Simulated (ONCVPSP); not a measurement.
## Run report: Pd, pseudopotential generation

System: palladium (Pd, Z = 46), core [Ar] 3d10, reference valence 4s2 4p6 4d9 (an ion of charge +1), valence charge 18.
Method: ONCV potential, LDA (Perdew-Wang 92), fully relativistic, made with ONCVPSP 4.0.1.

Input:
```
# ATOM AND REFERENCE CONFIGURATION
# atsym  z   nc   nv     iexc    psfile
  Pd 46.00    6    3  -001012      upf
#
#   n    l    f
    1    0    2.00
    2    0    2.00
    2    1    6.00
    3    0    2.00
    3    1    6.00
    3    2   10.00
    4    0    2.00
    4    1    6.00
    4    2    9.00
#
# PSEUDOPOTENTIAL AND OPTIMIZATION
# lmax
    2
#
#   l,   rc,      ep,       ncon, nbas, qcut
    0    1.35    0.00    4    8    9.20
    1    1.25    0.00    4    7   12.10
    2    1.35    0.00    4    8    8.40
#
# LOCAL POTENTIAL
# lloc, lpopt,  rc(5),   dvloc0
    4    5    0.90    4.00
#
# VANDERBILT-KLEINMAN-BYLANDER PROJECTORs
# l, nproj, debl
    0    2    1.20
    1    2    2.00
    2    1    2.00
#
# MODEL CORE CHARGE
# icmod, fcfact, rcfact
    0    0.00    0.00
#
# LOG DERIVATIVE ANALYSIS
# epsh1, epsh2, depsh
   -5.00    5.00    0.04
#
# OUTPUT GRID
# rlmax, drl
    6.00    0.01
#
# TEST CONFIGURATIONS
# ncnf
    4
# nvcnf
#   n    l    f
    3
    4    0    2.00
    4    1    6.00
    4    2   10.00
#
    3
    4    0    2.00
    4    1    6.00
    4    2    8.00
#
    3
    4    0    2.00
    4    1    6.00
    4    2    7.00
#
    4
    4    0    2.00
    4    1    6.00
    4    2    9.00
    5    1    1.00
#
```

Run as:
```bash
oncvpspr.x < Pd.dat > Pd.out
```

Output (extracts):
```
ONCVPSP  (Optimized Norm-Conservinng Vanderbilt PSeudopotential)
relativistic version 4.0.1

#   n    l    f        energy (Ha)
    1    0    2.00    -8.8688897D+02
    2    0    2.00    -1.2984608D+02
    2    1    6.00    -1.1469617D+02    -1.2054499D+02
    3    0    2.00    -2.3736650D+01
    3    1    6.00    -1.9042042D+01    -2.0061709D+01
    3    2   10.00    -1.2305730D+01    -1.2509257D+01
    4    0    2.00    -3.5549542D+00
    4    1    6.00    -2.2488944D+00    -2.4151127D+00
    4    2    9.00    -5.4004260D-01    -5.5783023D-01

Reference configufation results
  iterations    22
  all-electron total energy (Ha)   -5.04183533D+03

Begin loop to  construct optimized pseudo wave functions
and semi-local pseudopoentials for all angular momenta

WARNING wellstate: negative energy specified for n= 5 l=  0
WARNING scattering state with energy  0.25000000
WARNING will be used for the first projector

   Wellstate for l =  0  n =  6 kap= -1
     eigenvalue =   0.2500
     asymptotic potential =   0.7500
     half-point radius =  5.3717

Calculating optimized projector #   1

 for l=   0

    Fraction of norm inside rc  0.889942
    Optimizing pswf for qcut=   9.20 a_B^-1,  ecut=  42.36 Ha
    Residual kinetic energy error=  4.64D-06 Ha

    Energy error per electron        Cutoff
         Ha          eV             Ha
         0.01000     0.27211       25.36
         0.00100     0.02721       31.80
         0.00010     0.00272       36.60
         0.00001     0.00027       41.17

Calculating optimized projector #   2

 for l=   0

    Fraction of norm inside rc  0.027975
    Optimizing pswf for qcut=   9.20 a_B^-1,  ecut=  42.36 Ha
    Residual kinetic energy error=  2.28D-06 Ha

    Energy error per electron        Cutoff
         Ha          eV             Ha
         0.01000     0.27211       18.86
         0.00100     0.02721       27.75
         0.00010     0.00272       34.17
         0.00001     0.00027       39.20

WARNING wellstate: negative energy specified for n= 5 l=  1
WARNING scattering state with energy  0.25000000
WARNING will be used for the first projector

   Wellstate for l =  1  n =  5 kap= -2
     eigenvalue =   0.2500
     asymptotic potential =   0.7500
     half-point radius =  2.4068

Calculating optimized projector #   1

 for l=   1

    Fraction of norm inside rc  0.734571
    Optimizing pswf for qcut=  12.09 a_B^-1,  ecut=  73.11 Ha
    Residual kinetic energy error=  1.84D-07 Ha

    Energy error per electron        Cutoff
         Ha          eV             Ha
         0.01000     0.27211       34.02
         0.00100     0.02721       45.51
         0.00010     0.00272       54.21
         0.00001     0.00027       61.24

Calculating optimized projector #   2

 for l=   1

    Fraction of norm inside rc  0.071783
    Optimizing pswf for qcut=  12.09 a_B^-1,  ecut=  73.11 Ha
    Residual kinetic energy error=  3.10D-08 Ha

    Energy error per electron        Cutoff
         Ha          eV             Ha
         0.01000     0.27211       25.14
         0.00100     0.02721       40.41
         0.00010     0.00272       50.50
         0.00001     0.00027       58.82

   Wellstate for l =  1  n =  5 kap=  1
     eigenvalue =  -0.4151

Calculating optimized projector #   1

 for l=   1

    Fraction of norm inside rc  0.763888
    Optimizing pswf for qcut=  12.09 a_B^-1,  ecut=  73.11 Ha
    Residual kinetic energy error=  2.11D-07 Ha

    Energy error per electron        Cutoff
         Ha          eV             Ha
         0.01000     0.27211       34.07
         0.00100     0.02721       45.79
         0.00010     0.00272       54.64
         0.00001     0.00027       61.59

Calculating optimized projector #   2

 for l=   1

    Fraction of norm inside rc  0.070599
    Optimizing pswf for qcut=  12.09 a_B^-1,  ecut=  73.11 Ha
    Residual kinetic energy error=  5.09D-08 Ha

    Energy error per electron        Cutoff
         Ha          eV             Ha
         0.01000     0.27211       24.67
         0.00100     0.02721       41.03
         0.00010     0.00272       51.41
         0.00001     0.00027       59.93

Calculating optimized projector #   1

 for l=   2

    Fraction of norm inside rc  0.505812
    Optimizing pswf for qcut=   8.40 a_B^-1,  ecut=  35.27 Ha
    Residual kinetic energy error=  9.34D-05 Ha

    Energy error per electron        Cutoff
         Ha          eV             Ha
         0.01000     0.27211       23.03
         0.00100     0.02721       29.39
         0.00010     0.00272       35.25
         0.00001     0.00027      108.37

Calculating optimized projector #   1

 for l=   2

    Fraction of norm inside rc  0.518628
    Optimizing pswf for qcut=   8.40 a_B^-1,  ecut=  35.27 Ha
    Residual kinetic energy error=  1.09D-04 Ha

    Energy error per electron        Cutoff
         Ha          eV             Ha
         0.01000     0.27211       23.40
         0.00100     0.02721       29.72
         0.00010     0.00272       35.67
         0.00001     0.00027      112.35

Construct Vanderbilt / Kleinmman-Bylander projectors

B matrix Hermiticity error, ll=  0  kap= -1
   1   2   -4.0217D-04

  Orthonormal projector coefficients  1.8426E+01  2.2045E+00

B matrix Hermiticity error, ll=  1  kap= -2
   1   2    3.8308D-04

  Orthonormal projector coefficients  1.2947E+01  1.4658E+00

B matrix Hermiticity error, ll=  1  kap=  1
   1   2    4.1872D-04

  Orthonormal projector coefficients  1.2918E+01  1.5820E+00

 Orthonormal scalar projector coefficients, l =  1
  1.2927E+01  1.5108E+00  3.6450E-03  5.5563E-05

 Orthonormal spin-orbit projector coefficients, l =  1
 -5.3908E-01  4.3708E-01  4.5236E-02 -1.4844E-03

 Orthonormal scalar projector coefficients, l =  2
  2.7830E+00  3.6395E-04

 Orthonormal spin-orbit projector coefficients, l =  2
  3.1360E-02 -2.1533E-02

Pseudoatom total energy -127.172441

Diagnostic tests using Vanderbilt-Kleinman-Bylander pseudopotentials
  relativistic with J = L +/- 1/2 projectors

   l  kap   rcore       rmatch      e in        delta e    norm test   slope test

   0  -1   1.3516130   1.3926509  -3.5549542  -0.0000027   1.0001990   1.0002006
   0  -1   1.3516130   1.3926509   0.2500000   0.0000503   1.0004535   1.0004535

   1  -2   1.2504854   1.2884528  -2.2488944  -0.0000275   1.0001707   1.0002111
   1   1   1.2504854   1.2884528  -2.4151127  -0.0000038   1.0001851   1.0001932
   1  -2   1.2504854   1.2884528   0.2500000   0.0000151   1.0004399   1.0004399
   1   1   1.2504854   1.2884528   0.2222222   0.0000216   1.0004545   1.0004545

   2  -3   1.3516130   1.3926509  -0.5400426  -0.0000124   0.9999988   1.0000462
   2   2   1.3516130   1.3926509  -0.5578302   0.0000219   1.0000084   0.9999630

Diagnostic tests using Vanderbilt-Kleinman-Bylander pseudopotentials
  relativistic with scalar and spin-orbit non-local projectors

   l  kap   rcore       rmatch      e in        delta e    norm test   slope test

   0  -1   1.3516130   1.3926509  -3.5549542  -0.0000027   1.0001990   1.0002006
   0  -1   1.3516130   1.3926509   0.2500000   0.0000503   1.0004535   1.0004535

   1  -2   1.2504854   1.2884528  -2.2488944  -0.0005643   1.0001721   0.9999198
   1   1   1.2504854   1.2884528  -2.4151127  -0.0005354   1.0001837   0.9999404
   1  -2   1.2504854   1.2884528   0.2500000  -0.0003516   1.0003504   1.0003504
   1   1   1.2504854   1.2884528   0.2222222  -0.0002602   1.0003651   1.0003651

   2  -3   1.3516130   1.3926509  -0.5400426  -0.0000499   0.9999966   0.9999276
   2   2   1.3516130   1.3926509  -0.5578302  -0.0000169   1.0000071   0.9998507

Ghost test for J = L + 1/2

 Testing for bound ghosts
   n   l    E NL Schr. Eq   E Basis Diag.   E Cutoff

   1   0       -3.554957       -3.554952    144.33

   2   1       -2.248922       -2.248712    142.48

   3   2       -0.540055       -0.530924    141.02

 Testing for highly-localized positive-energy ghosts
       l    <radius>/rc     E Basis Diag.   E Cutoff

       0        0.386282        8.510932    144.33  WARNING - GHOST(+)

Ghost test for J = L - 1/2

 Testing for bound ghosts
   n   l    E NL Schr. Eq   E Basis Diag.   E Cutoff

   1   0       -3.554957       -3.554952    144.33

   2   1       -2.415117       -2.414981    142.48

   3   2       -0.557808       -0.549485    141.02

 Testing for highly-localized positive-energy ghosts
       l    <radius>/rc     E Basis Diag.   E Cutoff

       0        0.386282        8.510932    144.33  WARNING - GHOST(+)

Test configuration 0

   n   l kap    f        eae           eps        diff
   1   0  -1  2.0000 -886.88896992
   2   0  -1  2.0000 -129.84607670
   2   1  -2  4.0000 -114.69617195
   2   1   1  2.0000 -120.54499042
   3   0  -1  2.0000  -23.73664991
   3   1  -2  4.0000  -19.04204154
   3   1   1  2.0000  -20.06170867
   3   2  -3  6.0000  -12.30572982
   3   2   2  4.0000  -12.50925670
   4   0  -1  2.0000   -3.55495419   -3.55495690   -2.71E-06
   4   1  -2  4.0000   -2.24889444   -2.24892193   -2.75E-05
   4   1   1  2.0000   -2.41511274   -2.41511659   -3.84E-06
   4   2  -3  5.4000   -0.54004260   -0.54005501   -1.24E-05
   4   2   2  3.6000   -0.55783023   -0.55780829    2.19E-05

    Total energies and differences
      AE_ref= -5.04183533E+03  AE_tst= -5.04183533E+03  dif=  0.00E+00
      PS_ref= -1.27172441E+02  PS_tst= -1.27172441E+02  dif= -9.95E-14
      PSP excitation error=  9.95E-14

Test configuration 1

   n   l kap    f        eae           eps        diff
   1   0  -1  2.0000 -886.47189619
   2   0  -1  2.0000 -129.42683161
   2   1  -2  4.0000 -114.27713379
   2   1   1  2.0000 -120.12602020
   3   0  -1  2.0000  -23.31704543
   3   1  -2  4.0000  -18.62243425
   3   1   1  2.0000  -19.64212164
   3   2  -3  6.0000  -11.88603409
   3   2   2  4.0000  -12.08956527
   4   0  -1  2.0000   -3.13796237   -3.13815136   -1.89E-04
   4   1  -2  4.0000   -1.83521208   -1.83533346   -1.21E-04
   4   1   1  2.0000   -2.00044296   -2.00056327   -1.20E-04
   4   2  -3  6.0000   -0.15216585   -0.15220518   -3.93E-05
   4   2   2  4.0000   -0.16829637   -0.16830687   -1.05E-05

    Total energies and differences
      AE_ref= -5.04183533E+03  AE_tst= -5.04218047E+03  dif= -3.45E-01
      PS_ref= -1.27172441E+02  PS_tst= -1.27517597E+02  dif= -3.45E-01
      PSP excitation error=  1.90E-05

Test configuration 2

   n   l kap    f        eae           eps        diff
   1   0  -1  2.0000 -887.40501310
   2   0  -1  2.0000 -130.36637192
   2   1  -2  4.0000 -115.21615810
   2   1   1  2.0000 -121.06486903
   3   0  -1  2.0000  -24.25453192
   3   1  -2  4.0000  -19.55988861
   3   1   1  2.0000  -20.57965097
   3   2  -3  6.0000  -12.82411405
   3   2   2  4.0000  -13.02767823
   4   0  -1  2.0000   -4.06053986   -4.06020479    3.35E-04
   4   1  -2  4.0000   -2.74778018   -2.74754398    2.36E-04
   4   1   1  2.0000   -2.91599830   -2.91570158    2.97E-04
   4   2  -3  4.8000   -1.00555168   -1.00541407    1.38E-04
   4   2   2  3.2000   -1.02508962   -1.02490537    1.84E-04

    Total energies and differences
      AE_ref= -5.04183533E+03  AE_tst= -5.04106054E+03  dif=  7.75E-01
      PS_ref= -1.27172441E+02  PS_tst= -1.26397715E+02  dif=  7.75E-01
      PSP excitation error=  6.33E-05

Test configuration 3

   n   l kap    f        eae           eps        diff
   1   0  -1  2.0000 -888.00060269
   2   0  -1  2.0000 -130.96807590
   2   1  -2  4.0000 -115.81750428
   2   1   1  2.0000 -121.66608347
   3   0  -1  2.0000  -24.84997980
   3   1  -2  4.0000  -20.15525007
   3   1   1  2.0000  -21.17526985
   3   2  -3  6.0000  -13.42057297
   3   2   2  4.0000  -13.62423165
   4   0  -1  2.0000   -4.63178864   -4.63088321    9.05E-04
   4   1  -2  4.0000   -3.30924076   -3.30844722    7.94E-04
   4   1   1  2.0000   -3.48039492   -3.47949219    9.03E-04
   4   2  -3  4.2000   -1.52964958   -1.52910474    5.45E-04
   4   2   2  2.8000   -1.55100447   -1.55039095    6.14E-04

    Total energies and differences
      AE_ref= -5.04183533E+03  AE_tst= -5.03978914E+03  dif=  2.05E+00
      PS_ref= -1.27172441E+02  PS_tst= -1.25126649E+02  dif=  2.05E+00
      PSP excitation error=  3.99E-04

Test configuration 4

   n   l kap    f        eae           eps        diff
   1   0  -1  2.0000 -886.66149548
   2   0  -1  2.0000 -129.62072868
   2   1  -2  4.0000 -114.47064563
   2   1   1  2.0000 -120.31940449
   3   0  -1  2.0000  -23.51084160
   3   1  -2  4.0000  -18.81622265
   3   1   1  2.0000  -19.83590431
   3   2  -3  6.0000  -12.08008870
   3   2   2  4.0000  -12.28362300
   4   0  -1  2.0000   -3.32746577   -3.32743197    3.38E-05
   4   1  -2  4.0000   -2.02071651   -2.02073210   -1.56E-05
   4   1   1  2.0000   -2.18713457   -2.18711805    1.65E-05
   4   2  -3  5.4000   -0.31256530   -0.31257811   -1.28E-05
   4   2   2  3.6000   -0.33018962   -0.33016670    2.29E-05
   5   1  -2  0.6667   -0.06673434   -0.06673393    4.02E-07
   5   1   1  0.3333   -0.07243428   -0.07243041    3.87E-06

    Total energies and differences
      AE_ref= -5.04183533E+03  AE_tst= -5.04198496E+03  dif= -1.50E-01
      PS_ref= -1.27172441E+02  PS_tst= -1.27322070E+02  dif= -1.50E-01
      PSP excitation error= -3.30E-06
```

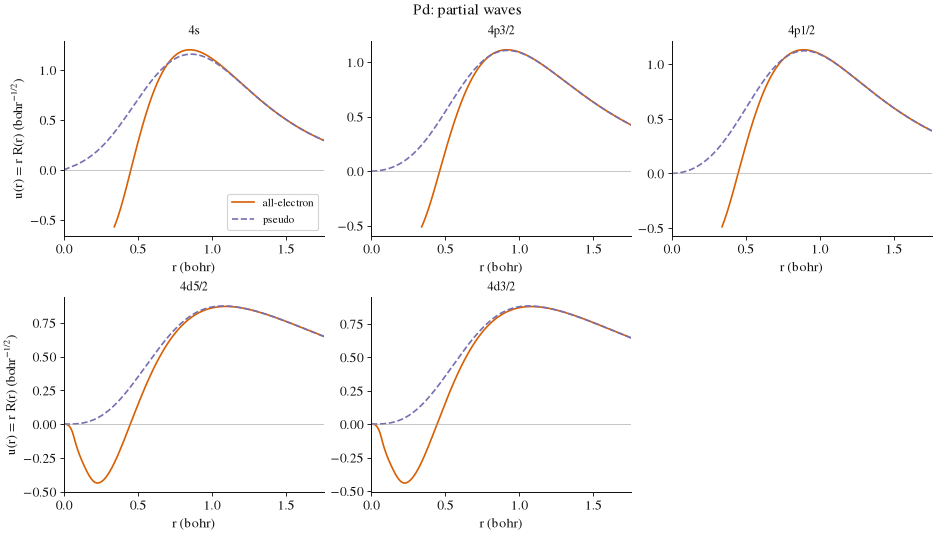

*All-electron valence functions (solid) with their pseudo partners (dashed). The innermost oscillations of some all-electron curves aren't drawn. Reference configuration 4s2 4p6 4d9.*

- Matching radii: 4s at 1.35 bohr; 4p3/2 at 1.25 bohr; 4p1/2 at 1.25 bohr; 4d5/2 at 1.35 bohr; 4d3/2 at 1.35 bohr. The curves merge smoothly, so the plot gives these only roughly.
- Nodes of the pseudo-waves: 4s has no node; 4p3/2 has no node; 4p1/2 has no node; 4d5/2 has no node; 4d3/2 has no node.

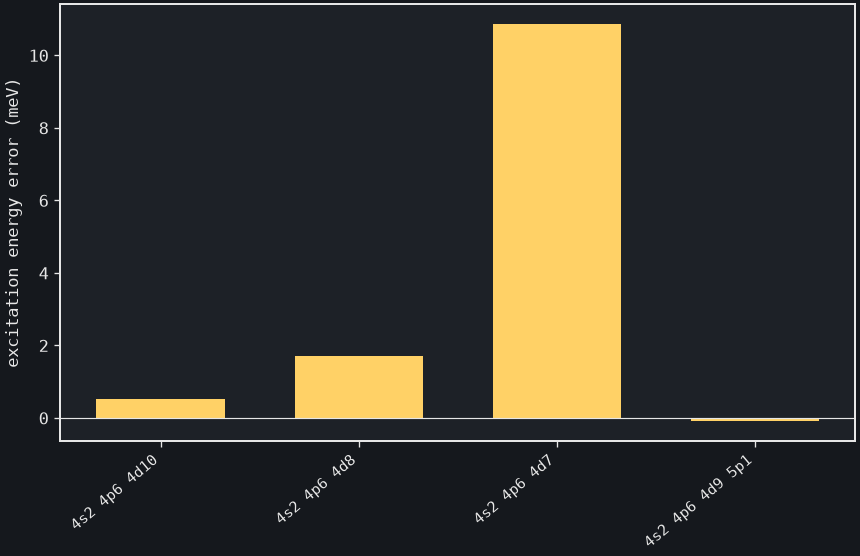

*Errors, all-electron minus pseudo, of the energies of valence configurations relative to the unpolarised reference 4s2 4p6 4d9.*

- Worst configuration: 4s2 4p6 4d7 (charge +3): the error is +11 meV on an all-electron energy of +55.68 eV relative to the reference, or 0.019 %.
- Configurations within 10 meV and within 50 meV: 3 and 4 of 4.
- Errors in meV: 4s2 4p6 4d10: +0.5; 4s2 4p6 4d8: +1.7; 4s2 4p6 4d7: +11; 4s2 4p6 4d9 5p1: -0.1.

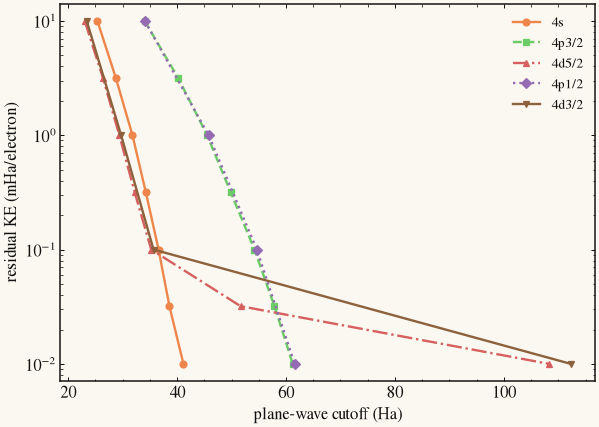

*Residual kinetic energy of the pseudo-waves (the first of each channel, and further valence shells) beyond the plane-wave cutoff, as the generator prints it.*

- Cutoffs for 1 mHa per electron: 4p1/2: 46 Ha; 4p3/2: 46 Ha; 4s: 32 Ha; 4d3/2: 30 Ha; 4d5/2: 29 Ha.
- Cutoffs for the occupied states: 46 Ha for 1 mHa and 55 Ha for 0.1 mHa per electron. The first is set by 4p1/2.

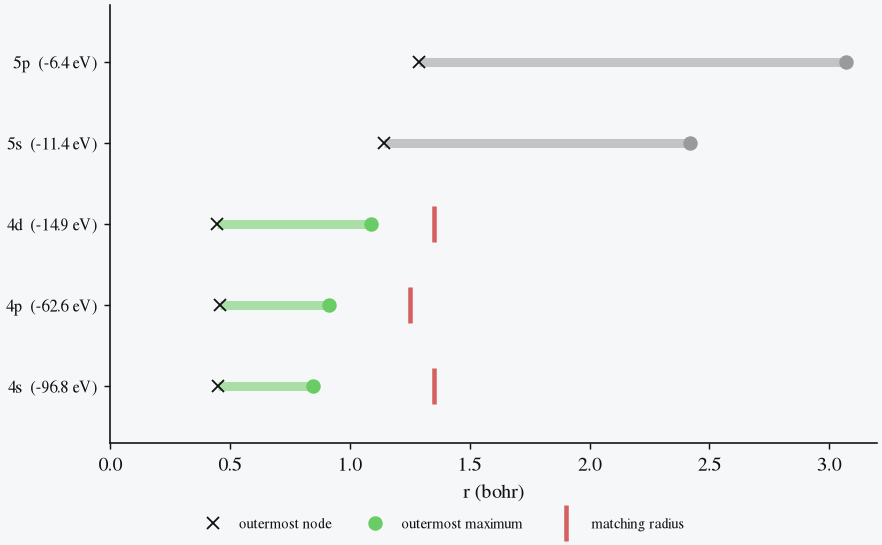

*Outer shells of the all-electron reference atom: each bar runs from the outermost node (or the nucleus) to the outermost maximum of u(r); the tick is the radius chosen for the pseudo-wave. Shells without a tick have no pseudo-wave of their own. Levels, nodes and maxima are from ld1.x, scalar-relativistic.*

- Radii against the shells: 4s: 1.35 bohr, outside the maximum; 4p: 1.25 bohr, outside the maximum; 4d: 1.35 bohr, outside the maximum.

Summary:

- outcome: generated
- cutoffs needed: 46 Ha and 55 Ha (the cutoffs at which the residual kinetic energy of the hardest occupied pseudo-wave falls to 1 and 0.1 mHa per electron)
- ghost test: no bound ghost flagged; GHOST(+) flagged for s at 231.6 eV
- largest excitation error: +11 meV (all-electron minus pseudo) for 4s2 4p6 4d7, out of 4 test configurations
- range over which the phases arctan(r R′/R) at the test radius agree within 0.05 rad (a looser test near the poles than one of phase shifts): s: over the whole range computed; p3/2: over the whole range computed; p1/2: over the whole range computed; d5/2: up to about 4.6 Ha; d3/2: up to about 4.6 Ha; f7/2: not judged, local potential alone; f5/2: not judged, local potential alone
- hardware: 1 CPU thread, shared host
- wall time: 7.4 s

Notes:

Warnings of the program, in the generation or the tests: wellstate: negative energy specified for n= 5 l= 0; wellstate: negative energy specified for n= 5 l= 1.
